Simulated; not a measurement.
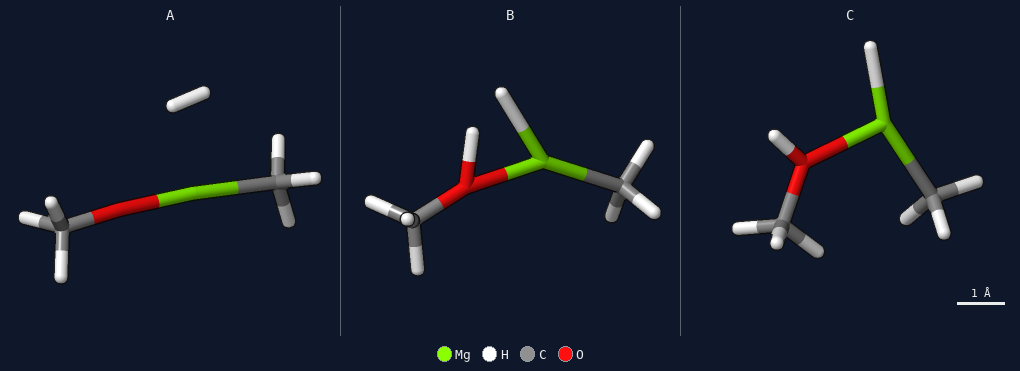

Three geometries of C₂H₈MgO: a saddle point and the two minima that it joins, in shuffled order. The picture is a stick view, seen at a tilt. Sticks join atoms that are closer than about 1.2 times the sum of their covalent radii (a little more with hydrogen).

Stationary points at PBE0-D4/def2-TZVP, single-point energies with CCSD(T)/CBS, SPW92 (LDA), B2PLYP, PBE-QIDH, PBE-D4, PBE0-D4 (def2-TZVPP where no basis is named). The energies are electronic, without zero-point or thermal terms, and both ends are the minima reached downhill from the saddle, with any fragments still in contact. CCSD(T)/CBS stands for a frozen-core estimate: MP2 correlation extrapolated from def2-TZVPP and def2-QZVPP, CCSD(T) minus MP2 from the smaller set.

**Which frame is the transition state, what reaction does it lead through, and what barrier is to be expected?**

Frame B is the saddle point. Counted by bonded pieces, C holds C₂H₈MgO and A holds C₂H₆MgO + H₂. From C over the saddle to A, a bond forms: H–H (2.91 → 1.07 → 0.75 Å). Bonds break: H–Mg (1.74 → 1.91 → 2.53 Å), H–O (0.96 → 1.20 → 2.64 Å). Bonds that stay but change much: Mg–O (2.09 → 1.93 → 1.77 Å). The saddle has one imaginary mode, 1036i cm⁻¹. With CCSD(T)/CBS the barrier is 9.0 kcal/mol from C and 18.0 kcal/mol from A, and A lies 8.9 kcal/mol below C.

```tsv
level	barrier from C (kcal/mol)	barrier from A (kcal/mol)	A less C (kcal/mol)
CCSD(T)/CBS	9.0	18.0	−8.9
SPW92 (LDA)	0.7	5.9	−5.2
B2PLYP	8.2	16.9	−8.7
PBE-QIDH	8.9	15.7	−6.8
PBE-D4	4.2	12.1	−7.9
PBE0-D4	7.5	13.7	−6.2
```

Against CCSD(T)/CBS, PBE-QIDH comes closest on the barrier from C (−0.1 kcal/mol) and SPW92 (LDA) misses most (−8.3 kcal/mol).

Run times: 18 of the runs behind this (inputs of 12 atoms) took 0.75 to 96 s of wall time each (median 2.4 s), on 4 threads of Arm Neoverse V2. For example: PBE-D4/def2-TZVPP (3 runs), 1.2 to 1.3 s each; PBE0-D4/def2-TZVPP (3 runs), 1.7 to 1.9 s each; PBE0-D4/def2-TZVP vibrational analysis (3 runs), 84 to 96 s each. Launch command: `dft run in.yaml --threads 4 --pin off --events-out ev --progress --plain --max-ram 9574MiB`. This isn't a like-for-like benchmark. The hosts were shared with other jobs. The program was a development build.
